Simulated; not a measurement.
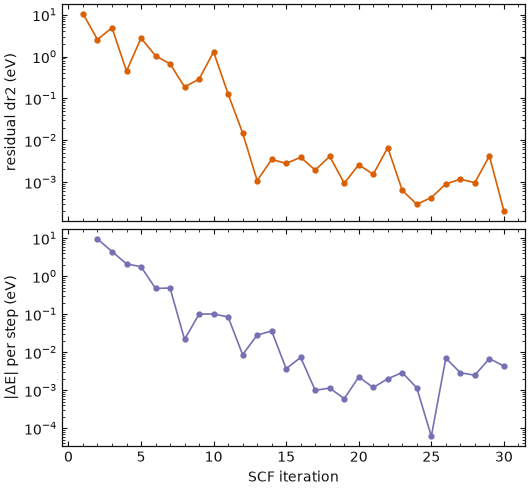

Plot: SCF iterations of a calculation: density residual dr2, step-to-step change of the Harris–Foulkes energy. The run: Cl₃EuH₃N (8 atoms in the cell), by the program, DFT PBE+U, spin-orbit coupling, plane waves, PAW, molecule in a box; cutoff 420 eV, 1×1×1 k-mesh, Gaussian smearing of 0.01 eV, U = 5 eV on Eu f.

It did not finish: the time limit cut it off after 30 iterations. The residual goes from 11 at the first step to 2 × 10⁻⁴ at the last. The program keeps the magnetisation out of the quasi-Newton mixer until iteration 9 and then restarts the mixer with it. The residual starts near 10 and ends near 2 × 10⁻⁴ eV.

Time and hardware: the run behind this was stopped at its time limit after 5.7 min of wall time on 2 threads of Arm Neoverse V1. Shared host; development build.
